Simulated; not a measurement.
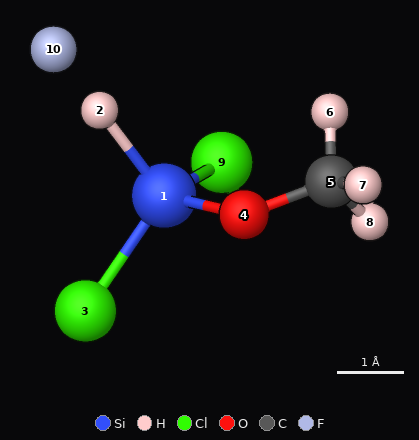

Fig. 1: The starting structure (ball-and-stick view, seen at a tilt; atoms are numbered from 1 in the order of the input). Bond lengths as drawn: Cl–Si 2.13 Å, C–H 1.11 Å, C–O 1.42 Å, H–Si 1.71 Å and O–Si 1.68 Å.

Run report: CH₄Cl₂FOSi, geometry relaxation (part 1 of 2)

System: CH₄Cl₂FOSi, multiplicity 2.
Method: UKS PBE-D4/6-31G*.

The input holds or restrains some coordinates. It belongs to a series of runs on one base structure; here: pulled along the bonds that form and break, towards end B. Figures and captions count atoms from 1; the log counts them from 0 in places.

Log:
```
The last accepted step is kept in [file] (removed where the run ends without a failure and the disk answers)
Engine: dft, aarch64-unknown-linux-gnu
Functional definition: PBE
  parameter kappa = 0.804
  parameter beta = 0.06672455060314922
  exchange = pbe_x(kappa = kappa, mu = beta*pi^2/3)
  correlation = pbe_c(beta = beta)
1266 factors; their error is unknown
mean field evaluation 1: about -38761.2590 eV, gradient 4.2e1 eV
mean field evaluation 2: about -38692.5567 eV, gradient 1.3e2 eV
mean field evaluation 4: about -38767.4177 eV, gradient 1.4e1 eV
mean field evaluation 8: about -38768.1828 eV, gradient 2.3e-1 eV
mean field evaluation 16: about -38768.1047 eV, gradient 7.5e-4 eV
mean field -38768.10473868 eV, -1424.7015711812 hartree, gradient 1.6e-5 eV, S^2 0.752195; 2 other end points of the search recorded, 0 dependent functions left out
the calculation of the forces begins
reference -38768.10477030 eV, -1424.7015723433 hartree; 38, 37 occupied and 72, 73 virtual orbitals, 1266 factors
relax step   1: F+E_penalty+E_count = -38768.37209387 eV  Δ(F+E_penalty+E_count) = +0.000e0 eV  max|allowed force component| = 2.419e0 eV/Å  E_restraint = 14.88750000 eV  max|allowed force component, restraints' pulls added| = 3.992e1 eV/Å  Δτ_max = 0.0000 Å  (69 SCF iters, accepted)
  distance H 1 - F 9 = 1.2200 Å
  distance Si 0 - H 1 = 1.7100 Å
these checks for a lower state are left out or cut short: starts, cluster_reference, orbital_swaps, neighbouring_geometries, increment
1266 factors; their error is unknown
mean field evaluation 32: about -38768.6277 eV, gradient 6.4e-1 eV
mean field -38768.55704309 eV, -1424.7181930618 hartree, gradient 1.7e-5 eV, S^2 0.751497; 0 other end points of the search recorded, 0 dependent functions left out
[... from here on the field's lines of each further geometry are left out, up to the last ...]
relax step   2: F+E_penalty+E_count = -38768.82710243 eV  Δ(F+E_penalty+E_count) = -4.550e-1 eV  max|allowed force component| = 1.900e0 eV/Å  E_restraint = 5.17753548 eV  max|allowed force component, restraints' pulls added| = 2.238e1 eV/Å  Δτ_max = 0.1938 Å  (37 SCF iters, accepted)
relax step   3: F+E_penalty+E_count = -38768.38847382 eV  Δ(F+E_penalty+E_count) = +4.386e-1 eV  max|allowed force component| = 6.239e0 eV/Å  E_restraint = 0.82534982 eV  max|allowed force component, restraints' pulls added| = 7.960e0 eV/Å  Δτ_max = 0.1946 Å  (35 SCF iters, accepted)
relax step   4: F+E_penalty+E_count = -38768.69105565 eV  Δ(F+E_penalty+E_count) = -3.026e-1 eV  max|allowed force component| = 2.142e0 eV/Å  E_restraint = 0.07746915 eV  max|allowed force component, restraints' pulls added| = 2.153e0 eV/Å  Δτ_max = 0.1936 Å  (31 SCF iters, accepted)
relax step   5: F+E_penalty+E_count = -38768.93124496 eV  Δ(F+E_penalty+E_count) = -2.402e-1 eV  max|allowed force component| = 8.656e-1 eV/Å  E_restraint = 0.00509653 eV  max|allowed force component, restraints' pulls added| = 5.515e-1 eV/Å  Δτ_max = 0.1925 Å  (36 SCF iters, accepted)
relax step   6: F+E_penalty+E_count = -38768.89829997 eV  Δ(F+E_penalty+E_count) = +3.294e-2 eV  max|allowed force component| = 2.170e0 eV/Å  E_restraint = 0.10614024 eV  max|allowed force component, restraints' pulls added| = 4.435e0 eV/Å  Δτ_max = 0.1952 Å  (38 SCF iters, rejected (line search))
relax step   7: F+E_penalty+E_count = -38768.94721864 eV  Δ(F+E_penalty+E_count) = -1.597e-2 eV  max|allowed force component| = 6.493e-1 eV/Å  E_restraint = 0.00497616 eV  max|allowed force component, restraints' pulls added| = 2.891e-1 eV/Å  Δτ_max = 0.0642 Å  (32 SCF iters, accepted)
relax step   8: F+E_penalty+E_count = -38768.96843007 eV  Δ(F+E_penalty+E_count) = -2.121e-2 eV  max|allowed force component| = 3.054e-1 eV/Å  E_restraint = 0.00765372 eV  max|allowed force component, restraints' pulls added| = 4.926e-1 eV/Å  Δτ_max = 0.1000 Å  (31 SCF iters, accepted)
relax step   9: F+E_penalty+E_count = -38768.96902914 eV  Δ(F+E_penalty+E_count) = -5.991e-4 eV  max|allowed force component| = 1.384e0 eV/Å  E_restraint = 0.05856508 eV  max|allowed force component, restraints' pulls added| = 2.918e0 eV/Å  Δτ_max = 0.1463 Å  (31 SCF iters, rejected (line search))
relax step  10: F+E_penalty+E_count = -38768.98347394 eV  Δ(F+E_penalty+E_count) = -1.504e-2 eV  max|allowed force component| = 2.340e-1 eV/Å  E_restraint = 0.00851572 eV  max|allowed force component, restraints' pulls added| = 5.594e-1 eV/Å  Δτ_max = 0.0731 Å  (30 SCF iters, accepted)
relax step  11: F+E_penalty+E_count = -38768.99910686 eV  Δ(F+E_penalty+E_count) = -1.563e-2 eV  max|allowed force component| = 1.044e-1 eV/Å  E_restraint = 0.01054224 eV  max|allowed force component, restraints' pulls added| = 7.381e-1 eV/Å  Δτ_max = 0.0732 Å  (30 SCF iters, accepted)
relax step  12: F+E_penalty+E_count = -38769.02288363 eV  Δ(F+E_penalty+E_count) = -2.378e-2 eV  max|allowed force component| = 3.373e-1 eV/Å  E_restraint = 0.00586179 eV  max|allowed force component, restraints' pulls added| = 2.752e-1 eV/Å  Δτ_max = 0.1125 Å  (33 SCF iters, accepted)
relax step  13: F+E_penalty+E_count = -38769.03188239 eV  Δ(F+E_penalty+E_count) = -8.999e-3 eV  max|allowed force component| = 3.301e-1 eV/Å  E_restraint = 0.00620397 eV  max|allowed force component, restraints' pulls added| = 2.916e-1 eV/Å  Δτ_max = 0.0557 Å  (31 SCF iters, accepted)
relax step  14: F+E_penalty+E_count = -38769.04253493 eV  Δ(F+E_penalty+E_count) = -1.065e-2 eV  max|allowed force component| = 9.814e-1 eV/Å  E_restraint = 0.04078908 eV  max|allowed force component, restraints' pulls added| = 2.362e0 eV/Å  Δτ_max = 0.1950 Å  (37 SCF iters, rejected (line search))
relax step  15: F+E_penalty+E_count = -38769.04838270 eV  Δ(F+E_penalty+E_count) = -1.650e-2 eV  max|allowed force component| = 1.994e-1 eV/Å  E_restraint = 0.00868327 eV  max|allowed force component, restraints' pulls added| = 4.237e-1 eV/Å  Δτ_max = 0.0951 Å  (31 SCF iters, accepted)
relax step  16: F+E_penalty+E_count = -38769.06234917 eV  Δ(F+E_penalty+E_count) = -1.397e-2 eV  max|allowed force component| = 1.431e-1 eV/Å  E_restraint = 0.00978811 eV  max|allowed force component, restraints' pulls added| = 5.661e-1 eV/Å  Δτ_max = 0.0975 Å  (30 SCF iters, accepted)
relax step  17: F+E_penalty+E_count = -38769.07734981 eV  Δ(F+E_penalty+E_count) = -1.500e-2 eV  max|allowed force component| = 1.178e-1 eV/Å  E_restraint = 0.01111868 eV  max|allowed force component, restraints' pulls added| = 7.394e-1 eV/Å  Δτ_max = 0.1445 Å  (31 SCF iters, accepted)
relax step  18: F+E_penalty+E_count = -38769.09439648 eV  Δ(F+E_penalty+E_count) = -1.705e-2 eV  max|allowed force component| = 6.022e-1 eV/Å  E_restraint = 0.02544516 eV  max|allowed force component, restraints' pulls added| = 1.814e0 eV/Å  Δτ_max = 0.1944 Å  (31 SCF iters, accepted)
relax step  19: F+E_penalty+E_count = -38769.10850609 eV  Δ(F+E_penalty+E_count) = -1.411e-2 eV  max|allowed force component| = 4.559e-1 eV/Å  E_restraint = 0.00621062 eV  max|allowed force component, restraints' pulls added| = 1.987e-1 eV/Å  Δτ_max = 0.1579 Å  (31 SCF iters, accepted)
relax step  20: F+E_penalty+E_count = -38769.13411572 eV  Δ(F+E_penalty+E_count) = -2.561e-2 eV  max|allowed force component| = 1.112e-1 eV/Å  E_restraint = 0.01214615 eV  max|allowed force component, restraints' pulls added| = 7.487e-1 eV/Å  Δτ_max = 0.1919 Å  (31 SCF iters, accepted)
relax step  21: F+E_penalty+E_count = -38769.15553323 eV  Δ(F+E_penalty+E_count) = -2.142e-2 eV  max|allowed force component| = 1.878e-1 eV/Å  E_restraint = 0.01793878 eV  max|allowed force component, restraints' pulls added| = 1.052e0 eV/Å  Δτ_max = 0.1936 Å  (33 SCF iters, accepted)
relax step  22: F+E_penalty+E_count = -38769.16397954 eV  Δ(F+E_penalty+E_count) = -8.446e-3 eV  max|allowed force component| = 1.476e-1 eV/Å  E_restraint = 0.01106948 eV  max|allowed force component, restraints' pulls added| = 5.813e-1 eV/Å  Δτ_max = 0.1915 Å  (31 SCF iters, accepted)
relax step  23: F+E_penalty+E_count = -38769.14020753 eV  Δ(F+E_penalty+E_count) = +2.377e-2 eV  max|allowed force component| = 1.095e0 eV/Å  E_restraint = 0.00113010 eV  max|allowed force component, restraints' pulls added| = 8.405e-1 eV/Å  Δτ_max = 0.1200 Å  (31 SCF iters, rejected (line search))
relax step  24: F+E_penalty+E_count = -38769.16763280 eV  Δ(F+E_penalty+E_count) = -3.653e-3 eV  max|allowed force component| = 3.608e-1 eV/Å  E_restraint = 0.00747616 eV  max|allowed force component, restraints' pulls added| = 3.088e-1 eV/Å  Δτ_max = 0.0585 Å  (31 SCF iters, accepted)
the calculation of the forces begins
reference -38768.89412262 eV, -1424.7305805060 hartree; 38, 37 occupied and 72, 73 virtual orbitals, 1266 factors
relax step  25: F+E_penalty+E_count = -38769.16969914 eV  Δ(F+E_penalty+E_count) = -2.066e-3 eV  max|allowed force component| = 5.606e-1 eV/Å  E_restraint = 0.00514928 eV  max|allowed force component, restraints' pulls added| = 5.530e-2 eV/Å  Δτ_max = 0.0657 Å  (31 SCF iters, accepted)
  distance H 1 - F 9 = 0.9385 Å
  distance Si 0 - H 1 = 2.6586 Å
1266 factors; their error is unknown
mean field evaluation 224: about -38768.8941 eV, gradient 2.8e-5 eV
```

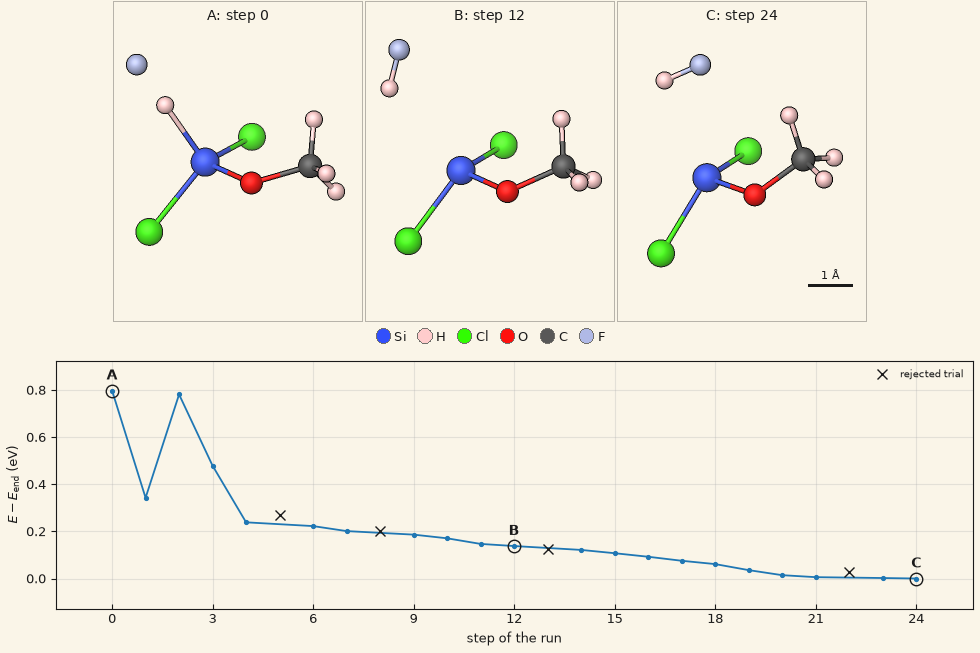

Fig. 2: Frames of the restrained relaxation (ball-and-stick view, seen at a tilt) above the curves, on which the letters mark them (the first geometry is step 0 here and step 1 in the log).

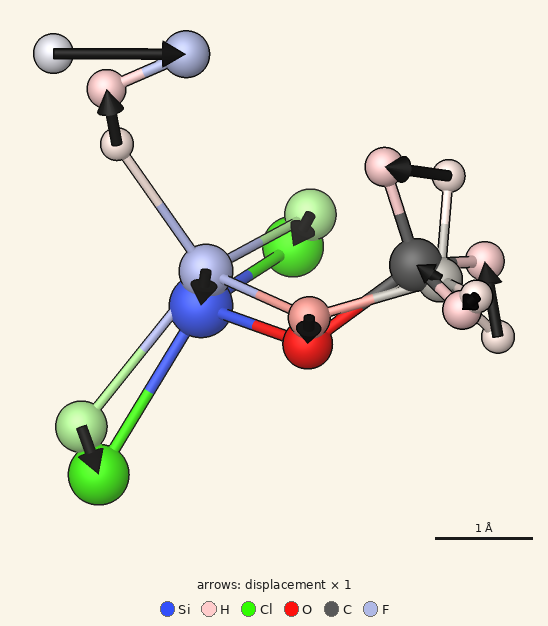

Fig. 3: Start (faint) and end (solid) with the displacements as black arrows, at true length (ball-and-stick view, seen at a tilt). The two geometries are laid on each other by the best rigid fit. After 24 geometry steps the energy has fallen by 0.798 eV. The largest force component goes from 2.4 to 0.56 eV/Å. The line search rejected the trial steps at points 5, 8, 13, 22 (counted from 0) and went back. The atom that moves furthest after the best rigid fit is F10 (1.38 Å). By element the largest moves are F 1.38 Å, H 0.86 Å, Cl 0.53 Å, Si 0.42 Å, O 0.36 Å, C 0.30 Å. Among the contacts that change: Si1–H2 1.710 → 2.659 Å, H2–F10 1.220 → 0.938 Å, Si1–Cl3 2.130 → 2.081 Å, Si1–Cl9 2.128 → 2.093 Å. New bonds form: H2–F10 (1.22 → 0.94 Å). Among the angles that change: Cl3–Si1–O4 109.5° → 104.9°, O4–C5–H7 109.5° → 106.8°. (Atoms are counted from 1 in the order of the input.)

```
mean field -38768.89409029 eV, -1424.7305793181 hartree, gradient 1.7e-5 eV, S^2 0.751568; 1 other end points of the search recorded, 0 dependent functions left out
the calculation of the forces begins
reference -38768.89412262 eV, -1424.7305805060 hartree; 38, 37 occupied and 72, 73 virtual orbitals, 1266 factors
Total energy: -38769.16973146 eV, -1424.7407089442 hartree
Atom 0 at     0.263971    -0.054467    -0.332162 Å, force     0.005101     0.020986     0.000374 eV/Å
Atom 1 at    -0.202116     0.040146     2.283546 Å, force     0.544381    -0.094240     0.040693 eV/Å
Atom 2 at     2.116335     0.154739    -1.257697 Å, force     0.023782    -0.006842    -0.018002 eV/Å
Atom 3 at    -0.619742     1.248719    -0.848646 Å, force     0.055296     0.010839     0.006003 eV/Å
Atom 4 at    -2.043659     1.364035    -0.685477 Å, force    -0.006517    -0.011898    -0.008309 eV/Å
Atom 5 at    -2.327451     1.232023     0.370435 Å, force    -0.020192     0.008696     0.010421 eV/Å
Atom 6 at    -2.320349     2.374675    -1.019755 Å, force    -0.004716     0.016157    -0.007057 eV/Å
Atom 7 at    -2.560375     0.614508    -1.308131 Å, force    -0.032692    -0.013372     0.008682 eV/Å
Atom 8 at    -0.639803    -1.844792    -0.931017 Å, force    -0.003880    -0.015908    -0.002073 eV/Å
Atom 9 at    -1.122209     0.210614     2.212104 Å, force    -0.560562     0.085583    -0.030732 eV/Å
Dipole moment:    -0.206765     0.175816     0.306951 e Å
```

Trajectory as extended XYZ (Å, eV, eV/Å), 10 of the 25 frames kept, from step=1 to step=25:
```
10
Properties=species:S:1:pos:R:3:forces:R:3 step=1 energy=-38768.37209
Si    0.0000    0.0000    0.0000    0.1120  -0.0655  -1.1289
H     0.0000    0.0000    1.7100    0.0697  -0.0184   2.4185
Cl    2.0086    0.0000   -0.7093   -1.0808   0.0688   0.4339
O    -0.7913    1.3709   -0.5594    1.1346  -0.4091   0.3539
C    -2.1512    1.4177   -0.9653   -0.6916  -0.2499  -0.0315
H    -2.7687    0.8215   -0.2614   -0.1309   0.1848  -0.2676
H    -2.5023    2.4707   -0.9639    0.2532  -0.2507   0.0727
H    -2.2473    0.9975   -1.9882   -0.0601   0.0675   0.1940
Cl   -1.0032   -1.7381   -0.7093    0.4304   0.6759   0.3653
F     0.0000    0.0000    2.9300   -0.0366  -0.0036  -2.4103
10
Properties=species:S:1:pos:R:3:forces:R:3 step=4 energy=-38768.69106
Si    0.0251   -0.0212   -0.3796    0.1401  -0.1391   2.1422
H     0.0031    0.0074    2.2118    0.0467  -0.0033  -0.5602
Cl    2.0378    0.0071   -0.8139    0.1162   0.0547  -0.5882
O    -0.7725    1.3912   -0.6548    0.1595   0.1300  -0.5569
C    -2.1688    1.4168   -0.9873   -0.1928   0.0087  -0.1571
H    -2.7704    0.8311   -0.2689    0.0227   0.0345  -0.0349
H    -2.4963    2.4672   -0.9657    0.0495  -0.0150  -0.0001
H    -2.2932    1.0042   -2.0002   -0.2481   0.0388  -0.0508
Cl   -1.0150   -1.7602   -0.8120   -0.0607  -0.1024  -0.5846
F    -0.0053   -0.0034    3.1537   -0.0330  -0.0069   0.3907
```

The PBE-D4/6-31G* relaxation behind this (10 atoms in its input) took 65 s on 4 threads of Arm Neoverse V1, with a peak memory of 0.22 GiB. Command: `dft run input.yaml --threads 4 --pin off --max-ram 5120MiB --backend cpu --events-out ev --progress --plain --runs-dir out`. The host was shared with other jobs. The program was a development build.
